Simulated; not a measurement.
**F + HH (H2F) radical: an exchange reaction of three atoms**

Aim: map the energy of F + HH (the system F + H₂), spin multiplicity 2 over two coordinates, and find its wells, ridges and stiffness.

The runs use an electronic-structure code; UKS wB97X-V/aug-cc-pVTZ.

**1. Reference: F radical by itself**

The input, input.yaml:

```yaml
crystal:
  periodic: [false, false, false]
  atoms:
    - { symbol: F, position_ang: [0.0, 0.0, 0.0] }
magnetization:
  spin_polarized: true
  initial_magnetization: 1
basis:
  gaussian: { orbitals: aug-cc-pVTZ }
hamiltonian:
  xc: { name: wB97X-V }
```

Command:

```sh
> dft run input.yaml --threads 1 --pin off --max-ram 2560MiB --backend cpu --events-out ev --progress --plain --runs-dir out
```

Log:

```text
Warning: RAYON_NUM_THREADS=1 ignored (pool sized by the plan → 1); use --threads N
Engine: dft, aarch64-unknown-linux-gnu
Functional definition: wB97X-V
  parameter omega = 0.3/bohr
  parameter cx = 0.167
  parameter cx1 = 0.603
  parameter cx2 = 1.194
  parameter css0 = 0.556
  parameter css1 = -0.257
  parameter cos0 = 1.219
  parameter cos1 = -1.850
  parameter b = 6.0
  parameter c = 0.01
  exchange = spin_sum(e_x_unif_sr(omega)*poly(b97_u_x, 1 - cx, cx1, cx2)) + cx*exact_x_sr(omega) + exact_x_lr(omega)
  correlation = spin_sum(e_c_pw_same_spin*poly(b97_u_same, css0, css1))
      + integral(e_c_pw_opposite_spin*poly(b97_u_opposite, cos0, cos1)) + vv10(b, c)
206 factors; their error is unknown
40 factors; integrals over basis functions are off by at most 1.3e-4 eV
mean field evaluation 1: about -2713.7149 eV, gradient 6.2e0 eV
mean field evaluation 2: about -2713.7893 eV, gradient 1.3e0 eV
mean field evaluation 4: about -2713.7940 eV, gradient 6.8e-2 eV
mean field evaluation 8: about -2713.7907 eV, gradient 2.0e-3 eV
mean field -2713.79073562 eV, -99.7299700604 hartree, gradient 4.0e-5 eV, S^2 0.751671; 0 other end points of the search recorded, 0 dependent functions left out
reference -2713.79073422 eV, -99.7299700090 hartree; 5, 4 occupied and 41, 42 virtual orbitals, 206 factors
Total energy: -2713.79073422 eV, -99.7299700090 hartree
```

Wall time 0.62 s (1 thread of Arm Neoverse V2, shared host); peak memory 0.085 GiB.

**2. Reference: H2 by itself**

The input, input.yaml:

```yaml
crystal:
  periodic: [false, false, false]
  atoms:
    - { symbol: H, position_ang: [0.0, 0.0, 0.0] }
    - { symbol: H, position_ang: [0.74, 0.0, 0.0] }
basis:
  gaussian: { orbitals: aug-cc-pVTZ }
hamiltonian:
  xc: { name: wB97X-V }
output:
  forces: true
relax:
  f_tol: 0.003
  max_steps: 120
```

Command:

```sh
> dft run input.yaml --threads 1 --pin off --max-ram 2560MiB --backend cpu --events-out ev --progress --plain --runs-dir out
```

Log, cut to the lines that bear on the results:

```text
Warning: RAYON_NUM_THREADS=1 ignored (pool sized by the plan → 1); use --threads N
[...]
[... 1 set-up line as earlier in the session ...]
[...]
      + integral(e_c_pw_opposite_spin*poly(b97_u_opposite, cos0, cos1)) + vv10(b, c)
128 factors; their error is unknown
88 factors; integrals over basis functions are off by at most 3.1e-5 eV
[...]
mean field -31.90906695 eV, -1.1726365817 hartree, gradient 6.3e-6 eV, S^2 0.000000; 0 other end points of the search recorded, 0 dependent functions left out
[...]
reference -31.90906585 eV, -1.1726365414 hartree; 1, 1 occupied and 45, 45 virtual orbitals, 128 factors
relax step   1: F+E_penalty+E_count = -31.90906695 eV  Δ(F+E_penalty+E_count) = +0.000e0 eV  max|allowed force component| = 1.337e-1 eV/Å  Δτ_max = 0.0000 Å  (19 SCF iters, accepted)
[...]
relax step   2: F+E_penalty+E_count = -31.90930822 eV  Δ(F+E_penalty+E_count) = -2.413e-4 eV  max|allowed force component| = 5.039e-3 eV/Å  Δτ_max = 0.0017 Å  (17 SCF iters, accepted)
[...]
relax step   3: F+E_penalty+E_count = -31.90930857 eV  Δ(F+E_penalty+E_count) = -3.486e-7 eV  max|allowed force component| = 1.429e-5 eV/Å  Δτ_max = 0.0001 Å  (14 SCF iters, accepted)
128 factors; their error is unknown
88 factors; integrals over basis functions are off by at most 3.1e-5 eV
[...]
mean field -31.90930857 eV, -1.1726454609 hartree, gradient 1.5e-5 eV, S^2 0.000000; 1 other end points of the search recorded, 0 dependent functions left out
[...]
reference -31.90930747 eV, -1.1726454205 hartree; 1, 1 occupied and 45, 45 virtual orbitals, 128 factors
Total energy: -31.90930747 eV, -1.1726454205 hartree
Atom 0 at    -0.001814    -0.000000    -0.000000 Å, force    -0.000015     0.000000     0.000000 eV/Å
Atom 1 at     0.741814     0.000000     0.000000 Å, force     0.000015     0.000000     0.000000 eV/Å
Dipole moment:     0.000000    -0.000000     0.000000 e Å
```

It took 1.6 s on 1 thread of Arm Neoverse V2, shared host; peak memory 0.079 GiB.

Step by step:

| step | energy from step 1 (eV) | largest force component (eV/Å) |
| --- | --- | --- |
| 1 | 0.0000 | 0.1337 |
| 2 | -0.0002 | 0.0050 |
| 3 | -0.0002 | 0.0000 |

The bond:

| bond | before (Å) | after (Å) | change (Å) |
| --- | --- | --- | --- |
| H1–H2 | 0.740 | 0.744 | +0.004 |

**3. The grid**

First coordinate, distance F1–H2: 13 values from 0.728 to 2.328 Å. Second coordinate, distance H2–H3: 13 values from 0.592 to 2.192 Å.

Nothing else is relaxed (the angle F1–H2–H3 is fixed at 140 degrees). Energies count from F far from the relaxed H2 (each part in its own basis).

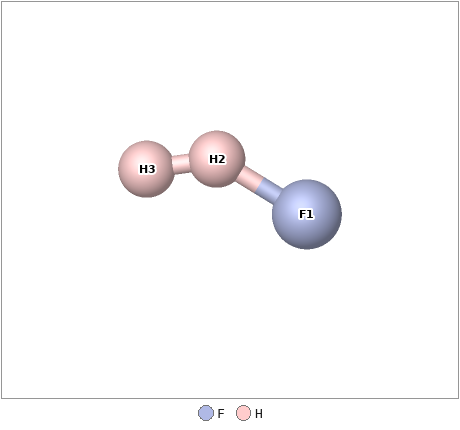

The geometry at distance F1–H2 = 1.112 Å, distance H2–H3 = 0.748 Å.

Below, 2 of the grid's runs; all are launched alike.

**4. Grid point distance F1–H2 = 0.884 Å, distance H2–H3 = 2.192 Å**

The input, input.yaml:

```yaml
crystal:
  periodic: [false, false, false]
  atoms:
    - { symbol: F, position_ang: [-0.884, 0.0, 0.0] }
    - { symbol: H, position_ang: [0.0, 0.0, 0.0] }
    - { symbol: H, position_ang: [1.679169, 1.40899, 0.0] }
magnetization:
  spin_polarized: true
  initial_magnetization: 1
basis:
  gaussian: { orbitals: aug-cc-pVTZ }
hamiltonian:
  xc: { name: wB97X-V }
output:
  forces: true
```

Command:

```sh
> dft run input.yaml --threads 1 --pin off --max-ram 2560MiB --backend cpu --events-out ev --progress --plain --runs-dir out
```

Log, cut to the lines that bear on the results:

```text
Warning: RAYON_NUM_THREADS=1 ignored (pool sized by the plan → 1); use --threads N
[...]
[... 1 set-up line as earlier in the session ...]
[...]
      + integral(e_c_pw_opposite_spin*poly(b97_u_opposite, cos0, cos1)) + vv10(b, c)
334 factors; their error is unknown
118 factors; integrals over basis functions are off by at most 3.7e-5 eV
[...]
mean field -2746.98415526 eV, -100.9498057332 hartree, gradient 4.3e-5 eV, S^2 0.750036; 0 other end points of the search recorded, 0 dependent functions left out
[...]
reference -2746.98415585 eV, -100.9498057547 hartree; 6, 5 occupied and 86, 87 virtual orbitals, 334 factors
Total energy: -2746.98415585 eV, -100.9498057547 hartree
Atom 0 at    -0.884000     0.000000     0.000000 Å, force    -2.700146    -0.028863    -0.000000 eV/Å
Atom 1 at     0.000000     0.000000     0.000000 Å, force     2.651644     0.003360     0.000000 eV/Å
Atom 2 at     1.679169     1.408990     0.000000 Å, force     0.048502     0.025503    -0.000000 eV/Å
Dipole moment:     0.381338     0.026148    -0.000000 e Å
```

It took 3.5 s on 1 thread of Arm Neoverse V2, shared host; peak memory 0.14 GiB.

Energy on the map's scale: −124 kJ/mol.

**5. Grid point distance F1–H2 = 1.112 Å, distance H2–H3 = 0.748 Å**

The input, input.yaml:

```yaml
crystal:
  periodic: [false, false, false]
  atoms:
    - { symbol: F, position_ang: [-1.112, 0.0, 0.0] }
    - { symbol: H, position_ang: [0.0, 0.0, 0.0] }
    - { symbol: H, position_ang: [0.573001, 0.480805, 0.0] }
magnetization:
  spin_polarized: true
  initial_magnetization: 1
basis:
  gaussian: { orbitals: aug-cc-pVTZ }
hamiltonian:
  xc: { name: wB97X-V }
output:
  forces: true
```

Command:

```sh
> dft run input.yaml --threads 1 --pin off --max-ram 2560MiB --backend cpu --events-out ev --progress --plain --runs-dir out
```

Log, cut to the lines that bear on the results:

```text
Warning: RAYON_NUM_THREADS=1 ignored (pool sized by the plan → 1); use --threads N
[...]
[... 1 set-up line as earlier in the session ...]
[...]
      + integral(e_c_pw_opposite_spin*poly(b97_u_opposite, cos0, cos1)) + vv10(b, c)
334 factors; their error is unknown
118 factors; integrals over basis functions are off by at most 4.3e-5 eV
[...]
mean field -2745.81633438 eV, -100.9068891075 hartree, gradient 9.0e-5 eV, S^2 0.755745; 0 other end points of the search recorded, 0 dependent functions left out
[...]
reference -2745.81633395 eV, -100.9068890917 hartree; 6, 5 occupied and 86, 87 virtual orbitals, 334 factors
Total energy: -2745.81633395 eV, -100.9068890917 hartree
Atom 0 at    -1.112000     0.000000     0.000000 Å, force    -0.890540    -0.211372     0.000000 eV/Å
Atom 1 at     0.000000     0.000000     0.000000 Å, force    -2.690179    -2.383072    -0.000000 eV/Å
Atom 2 at     0.573001     0.480805     0.000000 Å, force     3.580718     2.594444     0.000000 eV/Å
Dipole moment:     0.326832     0.041577    -0.000000 e Å
```

It took 3.4 s on 1 thread of Arm Neoverse V2, shared host; peak memory 0.15 GiB.

Energy on the map's scale: −11 kJ/mol.

**6. The map**

125 points were computed, and 44 have no value (skipped by design, atoms too close, or no result). Energies in kJ/mol, from F far from the relaxed H2 (each part in its own basis):

```csv
"distance H2–H3 (Å) ↓, distance F1–H2 (Å) →",0.728,0.791,0.884,0.992,1.112,1.241,1.378,1.522,1.672,1.829,1.990,2.157,2.328
2.192,54,−58,−124,−117,−62,19,110,–,279,335,373,398,414
2.021,56,–,−123,–,−62,–,108,–,272,–,363,–,404
1.854,59,−54,−121,−116,−62,17,104,189,261,313,348,371,387
1.693,65,–,–,–,−62,–,98,–,244,–,324,–,358
1.536,74,−42,−111,–,−62,11,89,162,220,260,286,303,313
1.386,87,–,−102,–,−61,–,–,–,184,–,235,–,251
1.242,109,−11,−88,−97,−61,−4,55,104,139,161,173,180,183
1.105,140,–,−68,–,−60,–,–,–,–,–,111,–,117
0.976,186,56,−38,−67,−56,–,3,26,41,50,55,57,59
0.856,253,–,8,–,−42,–,−15,–,6,–,13,–,16
0.748,345,196,74,12,−11,−15,−12,−8,−5,−3,−2,−2,−2
0.655,465,–,167,–,46,–,20,–,17,–,16,–,16
0.592,580,–,260,166,113,85,71,64,60,58,57,56,56
```

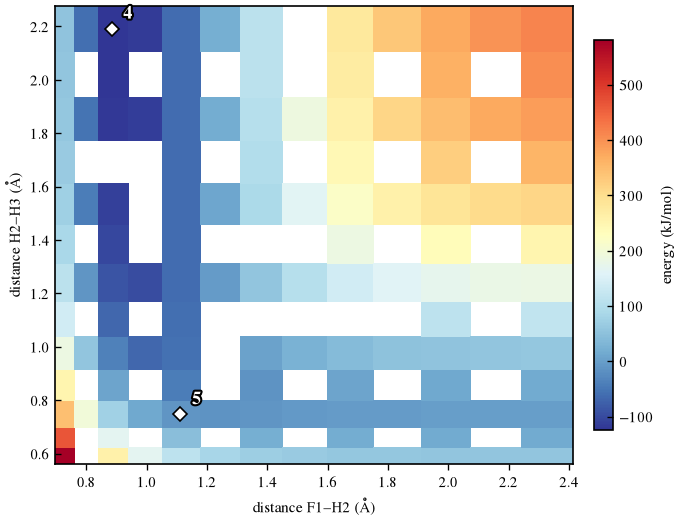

The map; numbers mark the steps of this session that print a point's run. In the figure: one coloured cell a grid point, blanks where no value was computed.

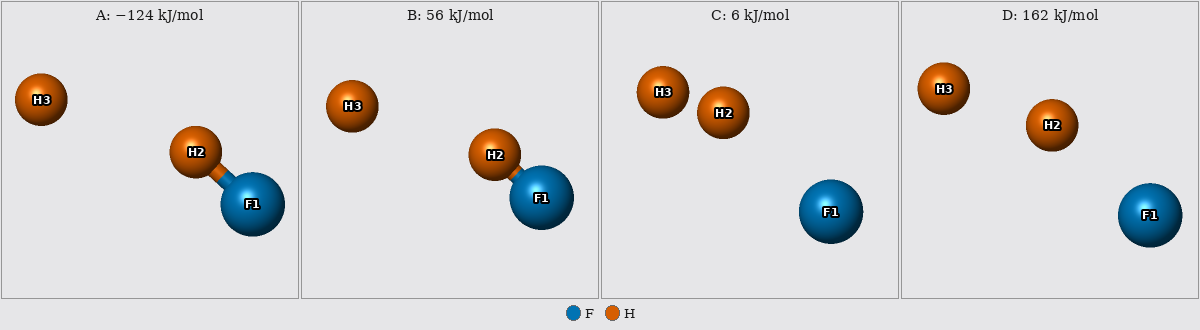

Structures on the grid, at one scale: A at distance F1–H2 = 0.884 Å, distance H2–H3 = 2.192 Å; B at distance F1–H2 = 0.728 Å, distance H2–H3 = 2.021 Å; C at distance F1–H2 = 1.672 Å, distance H2–H3 = 0.856 Å; D at distance F1–H2 = 1.522 Å, distance H2–H3 = 1.536 Å.

On the same grid, largest force on an atom (eV/Å):

```tsv
distance H2–H3 (Å) ↓, distance F1–H2 (Å) →	0.728	0.791	0.884	0.992	1.112	1.241	1.378	1.522	1.672	1.829	1.990	2.157	2.328
2.192	24.9	13.0	2.7	3.2	6.0	6.8	6.7	–	4.6	3.0	1.9	1.2	0.8
2.021	24.9	–	2.8	–	5.9	–	6.6	–	4.4	–	1.9	–	0.8
1.854	25.0	13.1	2.8	3.1	5.8	6.6	6.5	5.7	4.2	2.8	1.8	1.3	1.4
1.693	25.1	–	–	–	5.6	–	6.2	–	3.8	–	2.0	–	2.3
1.536	25.3	13.4	3.2	–	5.3	6.1	5.7	4.7	3.3	2.6	3.0	3.4	3.7
1.386	25.6	–	3.6	–	4.9	–	–	–	2.9	–	4.1	–	4.7
1.242	26.1	14.2	4.1	2.3	4.3	4.7	4.1	3.0	3.6	4.3	4.7	4.9	5.0
1.105	26.8	–	4.9	–	3.4	–	–	–	–	–	4.7	–	4.9
0.976	27.7	16.0	6.0	1.9	2.6	–	2.0	2.9	3.6	4.0	4.2	4.3	4.3
0.856	29.1	–	7.5	–	2.3	–	1.1	–	2.3	–	2.7	–	2.9
0.748	30.8	19.1	9.2	6.3	4.4	2.9	1.9	1.1	0.6	0.2	0.1	0.1	0.1
0.655	32.6	–	12.9	–	8.7	–	6.0	–	4.9	–	4.5	–	4.4
0.592	34.1	–	18.2	15.8	13.6	12.0	10.9	10.2	9.8	9.6	9.5	9.4	9.4
```

**7. Results**

```
                                            quantity                                                                                                                                             value
                                        lowest point                                                                                   distance F1–H2 = 0.884 Å, distance H2–H3 = 2.192 Å, −124 kJ/mol
highest computed point (blank points may lie higher)                                                                   distance F1–H2 = 0.728 Å, distance H2–H3 = 0.592 Å, 704 kJ/mol above the lowest
                     largest force on an atom (eV/Å)  0.1 at distance F1–H2 = 1.990 Å, distance H2–H3 = 0.748 Å to 34.1 at distance F1–H2 = 0.728 Å, distance H2–H3 = 0.592 Å; 2.7 at the lowest point
                             time for the whole task                                                                                                                   14 min on 1 thread, shared host
```

The lowest computed point is at distance F1–H2 = 0.884 Å, distance H2–H3 = 2.192 Å, −124 kJ/mol from F far from the relaxed H2 (each part in its own basis). It lies at the edge of the scanned range, so the true minimum may lie outside. The highest computed point, distance F1–H2 = 0.728 Å, distance H2–H3 = 0.592 Å, lies 704 kJ/mol above the lowest.
